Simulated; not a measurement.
# Scatterers in a linear Cu chain, part 2 of 5

Wanted: T(E), conductance and thermopower of the chain with each of a few defects.

DFT PBEsol, plane waves, PAW; relaxation of a chain's period (the session's first sound run).

So far. Step 2 (The relaxed wire): The cell's length comes to 2.255 Å with no moment.

## Step 3: The perfect wire

This step: DFT PBEsol, plane waves, PAW; channels and complex bands of a perfect chain.

At the relaxed period the Bloch states of the perfect chain are found at each energy: those that move forward count the open channels, and those that decay describe how a disturbance dies away inside the wire itself. An energy step of 0.035 eV is under the 0.039 eV that the program asks for its thermal average at 300 K.

Contents of input.yaml:

```yaml
crystal:
  lattice:
    - [7.5, 0.0, 0.0]
    - [0.0, 7.5, 0.0]
    - [0.0, 0.0, 2.255292233]
  atoms:
    - { symbol: Cu, position: [0.5, 0.5, 0.0] }
kpoints:
  mp_grid: { grid: [1, 1, 36] }
scf:
  occupations: { method: fermi_dirac, width: 0.05 }
hamiltonian:
  xc: pbesol
output:
  transmission:
    e_range: [-2, 2]
    de: 0.035
    kmesh: [1, 1]
    reduced_basis: true
    leads: [[0, 0]]
```

Command:

```
$ dft run input.yaml --threads 4 --pin off --max-ram 8192MiB --backend cpu --events-out ev --progress --plain --runs-dir out
```

Numbers of over 12 decimals in the logs are rounded to 6 here.

Output:

```text
[...]
Crystal: 1 atoms, lattice volume = 126.860 Å³
Basis set: ecut = 420 eV, 2479 PW (Γ)
Bands: 14, of which v1, the nominal top of the filled ones, is band 10 counted from 1 (9 counted from 0)
Symmetry: 16 space group operations
[...]
k-points: 19 of 36
[...]
SCF iter   1: F=—  HF=-6586.388952 eV  |F-HF|=—  |Δ(HF+E_count)|=         —  Δρ=3.75e-3  dr2=8.49e-3  ethr=1.77e-3  ⟨swp⟩=5.2  Hψ=1497  notcnv=0
[...]
SCF iter   7: F=-6586.390820 eV  HF=-6586.390820 eV  |F-HF|=2.94e-9  |Δ(HF+E_count)|=   2.99e-8  Δρ=1.40e-6  dr2=1.34e-9  ethr=5.26e-10  ⟨swp⟩=4.6  Hψ=800  notcnv=0
SCF 1 converged in 7 iterations: F = -6586.390820 eV  dr2 = 1.34e-9
[...]
transmission: 3 of 18 steps passed
transmission: 6 of 18 steps passed
[...]
transmission: 18 of 18 steps passed
SCF converged after 7 iterations
Free energy (F): -6586.390820 eV
[...]
Internal energy: -6586.376601 eV  (E = F + TS)
E sigma→0 (E₀):  -6586.383711 eV
Entropy (-TS):   -0.014220 eV (-14.220 meV/atom)
Fermi energy:    -3.290405 eV
[...]
--- Band table (eV; the first three rows and the last of 19) ---
  k-point 0: bands = [... 6 lower, -4.2230, -4.2205, -3.3652, -3.3652, -0.2037, -0.2037, 1.5849, 2.9176]
  k-point 1: bands = [... 6 lower, -4.2198, -4.2173, -3.3875, -3.3875, -0.1681, -0.1681, 1.6067, 2.9397]
  k-point 2: bands = [... 6 lower, -4.2104, -4.2080, -3.4518, -3.4518, -0.0637, -0.0637, 1.6722, 3.0061]
  k-point 18: bands = [... 6 lower, -3.8088, -3.8083, -3.4271, 0.8687, 3.9496, 6.9543, 6.9543, 8.6377]
--- Transmission ---
  basis      : 497 plane waves across, 3 finite elements along
  points     : 1, standing for a mesh of 1 x 1
  filling    : by the input's occupations and mesh, since the crystals that have channels conduct as metals do. If one of these is a semiconductor, that mesh has misplaced its level
  energies   : 115 from -2.000000 to 1.990000 eV about the Fermi level, 0.035000 eV apart; the leads are filled to 0.000000 eV, and channels, transmission and decay are at -0.005000 eV
  crystal 0  : Cu1, at the sites [0, 0], period 2.2553 Å: whole cells are its period
    offset         : up to 0.0000 Å between an atom of the period and one for which it stands
    filled         : 47.9 meV over the level at which it is neutral
    channels       : 1.000000e0 a spin
    conductance    : 1.5287e14 S/m² at 300 K; may be off by some 0.0 % by where its bands' edges are placed, 39.9 % from the distance to neutral
```

Wall time 6.7 s (4 threads of Intel Xeon Platinum 8488C (Sapphire Rapids), shared host); peak memory 0.48 GiB; 19 s of CPU time.

In the SCF lines HF is the Harris–Foulkes energy and dr2 the Hartree energy of the density residual, in eV; the loop may stop once dr2 is under the threshold and the program's other checks hold. Hψ counts applications of the Hamiltonian.

This step gave:

```
energy at zero smearing                                  : -6586.3837 eV
channels at the energy nearest the Fermi level, one spin : 1
conductance of the lead as this run defines it           : 1.110 G₀
band gap                                                 : 0 eV
```

Table of open channels of the lead, one spin by energy, zero at the Fermi level:

```csv
energy (eV),"open channels of the lead, one spin"
-2.0000,1
-1.7550,3
-1.5100,3
-1.2650,3
-0.9850,4
-0.7400,6
-0.4950,4
-0.2500,4
-0.0050,1
0.2400,1
0.4850,1
0.7650,1
1.0100,1
1.2550,1
1.5000,1
1.7450,1
```

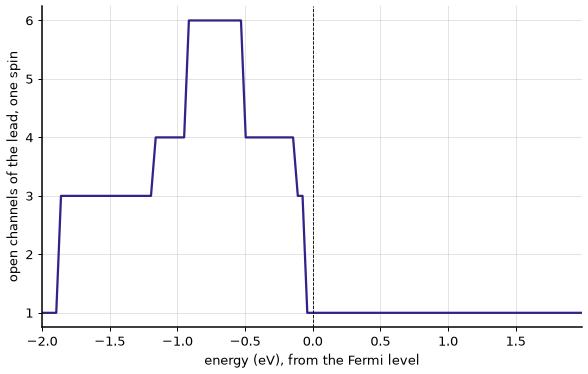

Open channels of the lead, one spin against energy.

The slowest values at each energy, most degenerate partners merged, listed up to 1.5 1/Å. The Im kz of the slowest decaying states by energy, zero at the Fermi level:

```csv
energy (eV),decay 1 (Å⁻¹),decay 2 (Å⁻¹),decay 3 (Å⁻¹),decay 4 (Å⁻¹)
-2.0000,0.270,0.649,1.10,1.11
-1.7550,0.552,1.00,1.01,1.35
-1.5100,0.427,0.883,0.889,1.33
-1.2650,0.232,0.710,0.716,1.31
-0.9850,0.308,0.316,1.28,1.28
-0.7400,1.25,1.26,1.41,-
-0.4950,0.208,0.210,1.22,1.24
-0.2500,0.657,0.657,1.20,1.22
-0.0050,0.134,0.237,0.856,0.856
0.2400,0.267,0.398,0.992,0.992
0.4850,0.335,0.506,1.10,1.10
0.7650,0.380,0.600,1.07,1.15
1.0100,0.401,0.667,1.04,1.14
1.2550,0.410,0.724,1.00,1.12
1.5000,0.408,0.773,0.968,1.11
1.7450,0.397,0.817,0.932,1.09
```

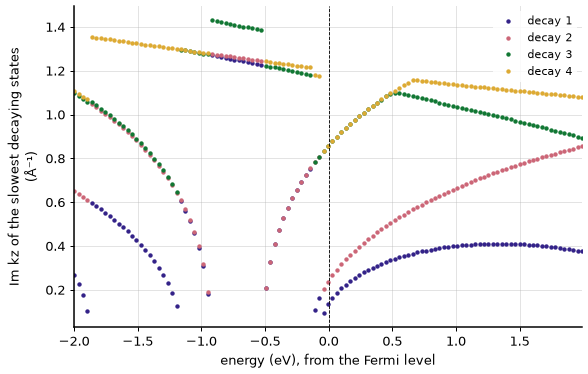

Im kz of the slowest decaying states, plotted against energy.

By hand: the program gives 1.5287 × 10^14 S/m² over the cell's cross-section of 56.25 Å² = 5.625 × 10^-19 m², so one cell conducts 8.599 × 10^-5 S. Divided by G0 = 2e²/h = 7.748 × 10^-5 S this is 1.11 G0, a resistance of 11.6 kΩ.

At the computed energy nearest the Fermi level there are 1 channel a spin, and the thermal average gives 1.11 G₀.

## Step 4: Relaxing the junction, k-mesh 1×1×3, spin none

This step: DFT PBEsol, plane waves, PAW; relaxation of a junction in a chain, ends held.

System of this step: linear Cu chain, one Cu replaced by Ge. The cell holds 13 atoms: 12 Cu and 1 Ge. Cell: a = 7.500 Å, b = 7.500 Å, c = 29.103 Å, α = 90.0°, β = 90.0°, γ = 90.0°. Regions: held atoms, 7 atoms (7 Cu); free atoms, 6 atoms (5 Cu and 1 Ge). Vacuum lies along a and b. The structure's axis is c.

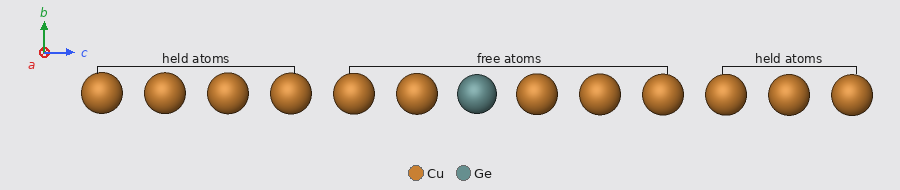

The cell of this step (copper orange, germanium teal).

6 atoms at the defect are free to relax, while 7 stay where the perfect chain has them, so that the ends still repeat as a lead.

Contents of input.yaml:

```yaml
crystal:
  lattice:
    - [7.5, 0.0, 0.0]
    - [0.0, 7.5, 0.0]
    - [0.0, 0.0, 29.102799029]
  atoms:
    - { symbol: Cu, position: [0.5, 0.5, 0.0] }
    - { symbol: Cu, position: [0.5, 0.5, 0.077493997] }
    - { symbol: Cu, position: [0.5, 0.5, 0.154987995] }
    - { symbol: Cu, position: [0.5, 0.5, 0.232481992] }
    - { symbol: Cu, position: [0.5, 0.5, 0.30997599] }
    - { symbol: Cu, position: [0.5, 0.5, 0.387469987] }
    - { symbol: Ge, position: [0.5, 0.5, 0.461253001] }
    - { symbol: Cu, position: [0.5, 0.5, 0.535036015] }
    - { symbol: Cu, position: [0.5, 0.5, 0.612530013] }
    - { symbol: Cu, position: [0.5, 0.5, 0.69002401] }
    - { symbol: Cu, position: [0.5, 0.5, 0.767518008] }
    - { symbol: Cu, position: [0.5, 0.5, 0.845012005] }
    - { symbol: Cu, position: [0.5, 0.5, 0.922506003] }
kpoints:
  mp_grid: { grid: [1, 1, 3] }
scf:
  occupations: { method: fermi_dirac, width: 0.05 }
hamiltonian:
  xc: pbesol
relax:
  constraints: [{ sites: [0, 1, 2, 3, 10, 11, 12] }]
  f_tol: 0.03
  max_steps: 40
```

Output:

```text
Warning: crystal.symmetry: narrowed to the stabiliser of the relax constraints — unitary ops 16 → 8; lowered at sites 3, 9 (the operations that carried what is held of a site onto what its image site leaves free; the constrained walk keeps no symmetry that its constraints do not admit)
[...]
Crystal: 13 atoms, lattice volume = 1637.032 Å³
Basis set: ecut = 420 eV, 32017 PW (Γ), exchange–correlation on 108×108×400 points (8 copies of the dense FFT grid, shifted against one another)
Bands: 146, of which v1, the nominal top of the filled ones, is band 121 counted from 1 (120 counted from 0)
Symmetry: 8 space group operations
k-points: 2 of 3 (time reversal used)
[...]
SCF iter   1: F=—  HF=-83289.108744 eV  |F-HF|=—  |Δ(HF+E_count)|=         —  Δρ=6.15e-3  dr2=3.74e0  ethr=1.77e-3  ⟨swp⟩=8.0  Hψ=1311  notcnv=0
[...]
SCF iter  15: F=-83288.897380 eV  HF=-83288.897385 eV  |F-HF|=4.75e-6  |Δ(HF+E_count)|=   3.75e-6  Δρ=1.96e-5  dr2=6.77e-6  ethr=9.30e-9  ⟨swp⟩=3.0  Hψ=748  notcnv=0
SCF 1 converged in 15 iterations: F = -83288.897380 eV  dr2 = 6.77e-6
[...]
relax step   1: F+E_penalty+E_count = -83288.89737996 eV  Δ(F+E_penalty+E_count) = +0.000e0 eV  max|allowed force component| = 7.315e-1 eV/Å  Δτ_max = 0.0000 Å  (15 SCF iters, dr2 threshold 2.25e-5 eV, accepted)
[...]
SCF iter   8: F=-83288.923459 eV  HF=-83288.923464 eV  |F-HF|=4.72e-6  |Δ(HF+E_count)|=   4.40e-6  Δρ=1.66e-5  dr2=5.51e-6  ethr=1.38e-8  ⟨swp⟩=3.0  Hψ=867  notcnv=0
SCF 2 converged in 8 iterations: F = -83288.923459 eV  dr2 = 5.51e-6
relax step   2: F+E_penalty+E_count = -83288.92345938 eV  Δ(F+E_penalty+E_count) = -2.608e-2 eV  max|allowed force component| = 3.193e-1 eV/Å  Δτ_max = 0.0324 Å  (8 SCF iters, dr2 threshold 3.34e-5 eV, accepted)
SCF iter   1: F=—  HF=-83288.932228 eV  |F-HF|=—  |Δ(HF+E_count)|=         —  Δρ=7.34e-4  dr2=1.71e-2  ethr=6.84e-5  ⟨swp⟩=3.5  Hψ=540  notcnv=0  defer=28
[...]
SCF iter   8: F=-83288.929809 eV  HF=-83288.929811 eV  |F-HF|=1.86e-6  |Δ(HF+E_count)|=   8.52e-6  Δρ=1.30e-5  dr2=2.08e-6  ethr=2.63e-9  ⟨swp⟩=3.0  Hψ=1043  notcnv=0
SCF 3 converged in 8 iterations: F = -83288.929809 eV  dr2 = 2.08e-6
relax step   3: F+E_penalty+E_count = -83288.92980872 eV  Δ(F+E_penalty+E_count) = -6.349e-3 eV  max|allowed force component| = 2.227e-2 eV/Å  Δτ_max = 0.0243 Å  (8 SCF iters, dr2 threshold 6.37e-6 eV, accepted)
[...]
SCF iter   5: F=-83288.929811 eV  HF=-83288.929811 eV  |F-HF|=4.87e-8  |Δ(HF+E_count)|=  7.57e-10  Δρ=1.49e-6  dr2=6.32e-8  ethr=4.13e-11  ⟨swp⟩=3.0  Hψ=974  notcnv=0
SCF 4 converged in 5 iterations: F = -83288.929811 eV  dr2 = 6.32e-8
relax step   4: F+E_penalty+E_count = -83288.92981108 eV  Δ(F+E_penalty+E_count) = -2.368e-6 eV  max|allowed force component| = 2.254e-2 eV/Å  Δτ_max = 0.0000 Å  (5 SCF iters, accepted)
SCF converged after 5 iterations
Free energy (F): -83288.929811 eV
[...]
Internal energy: -83288.775119 eV  (E = F + TS)
E sigma→0 (E₀):  -83288.852465 eV
Entropy (-TS):   -0.154692 eV (-11.899 meV/atom)
Fermi energy:    -2.988815 eV
[...]
--- Forces (eV/Å), atoms counted from 1 ---
  atom   1  Cu     0.00000000     0.00000000     0.07418384
  atom   2  Cu     0.00000000     0.00000000    -0.08954616
  atom   3  Cu    -0.00000000     0.00000000     0.07668829
  atom   4  Cu     0.00000000     0.00000000    -0.15698697
  atom   5  Cu     0.00000000     0.00000000     0.01059459
  atom   6  Cu     0.00000000     0.00000000    -0.02107838
  atom   7  Ge     0.00000000     0.00000000    -0.00000690
  atom   8  Cu     0.00000000     0.00000000     0.02253733
  atom   9  Cu    -0.00000000     0.00000000    -0.01227846
  atom  10  Cu    -0.00000000     0.00000000     0.01081668
  atom  11  Cu     0.00000000     0.00000000     0.06438633
  atom  12  Cu    -0.00000000     0.00000000     0.09537903
  atom  13  Cu    -0.00000000     0.00000000    -0.07468838
  max |Σ_I F_I| component: 8.34e-7 eV/Å
--- Relaxed structure (4 steps of the walk, 4 accepted, 0 SCFs on fresh bases) ---
  F+E_penalty+E_count = -83288.92981108 eV   max|allowed force component| = 2.254e-2 eV/Å
  atoms:
    - { symbol: Cu, position: [0.5, 0.5, -2.692307557450313e-10] }
    - { symbol: Cu, position: [0.5, 0.5, 0.077494] }
    - { symbol: Cu, position: [0.5, 0.5, 0.154988] }
    - { symbol: Cu, position: [0.5, 0.5, 0.232482] }
    - { symbol: Cu, position: [0.5, 0.5, 0.309705] }
    - { symbol: Cu, position: [0.5, 0.5, 0.386262] }
    - { symbol: Ge, position: [0.5, 0.5, 0.461624] }
    - { symbol: Cu, position: [0.5, 0.5, 0.536986] }
    - { symbol: Cu, position: [0.5, 0.5, 0.613545] }
    - { symbol: Cu, position: [0.5, 0.5, 0.690793] }
    - { symbol: Cu, position: [0.5, 0.5, 0.767518] }
    - { symbol: Cu, position: [0.5, 0.5, 0.845012] }
    - { symbol: Cu, position: [0.5, 0.5, 0.922506] }
```

The job ended after 32 s (4 threads; peak memory 2.3 GiB).

Relaxation path:

```csv
step,energy less that of the first step (eV),largest force component (eV/Å)
1,0.0000,0.7315
2,-0.0261,0.3194
3,-0.0324,0.0223
4,-0.0324,0.0225
```

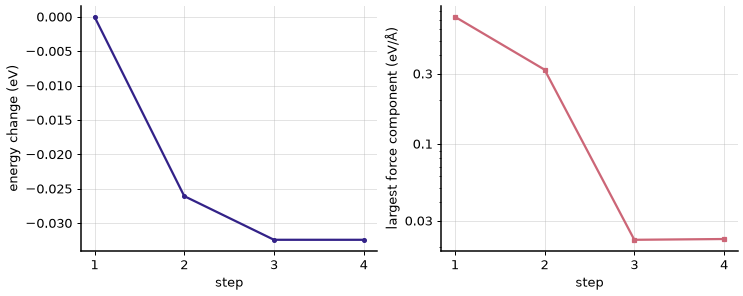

Energy and largest force along the relaxation.

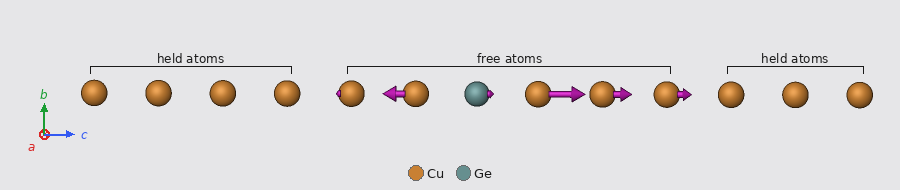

Displacements in the relaxation, exaggerated; the longest in the cell stands for 0.06 Å.

The atoms that moved most (Å):

```csv
atom,dx,dy,dz,length
Cu8,0.000,0.000,0.057,0.057
Cu6,0.000,0.000,-0.035,0.035
Cu9,0.000,0.000,0.030,0.030
Cu10,0.000,0.000,0.022,0.022
Ge7,0.000,0.000,0.011,0.011
Cu5,0.000,0.000,-0.008,0.008
```

Numbers from this step:

| Quantity | Value |
| --- | --- |
| energy at zero smearing | -83288.8525 eV |

The largest force component on a free atom ends at 0.023 eV/Å, under the limit of 0.03. Ge ends nearest to Cu at 2.19 Å and Cu at 2.19 Å.

(Part 2 of 5 ends here.)

[Logs are printed without paths, hosts, clocks, repeated set-up lines and the standing remarks that a program may print on its own settings, such as how far it seeks lower states.]

[Hosts, paths, dates, database ids (printed as entryN), source tags and the programs' standing remarks are cut or masked in the printed files.]
